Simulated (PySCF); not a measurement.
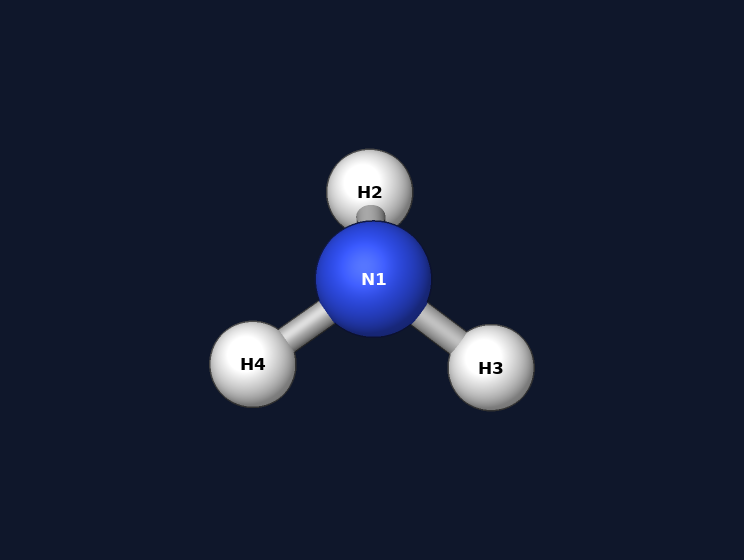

The questions are on IAO charges. The geometry was computed by an optimisation with GFN2-xTB. No frequency run is at hand to confirm it as a minimum. Level of theory: PBE0/pcSseg-1, gas phase (PySCF 2.14.0).

Give the IAO charges atom by atom.

```json
{"atom": "N1", "value (e)": "−0.74"}
{"atom": "H2", "value (e)": "0.25"}
{"atom": "H3", "value (e)": "0.25"}
{"atom": "H4", "value (e)": "0.25"}
```

Cost: the PBE0/pcSseg-1 NMR shielding run behind this (4 atoms in its input) took 1.2 s of wall time on one thread (processor not recorded).
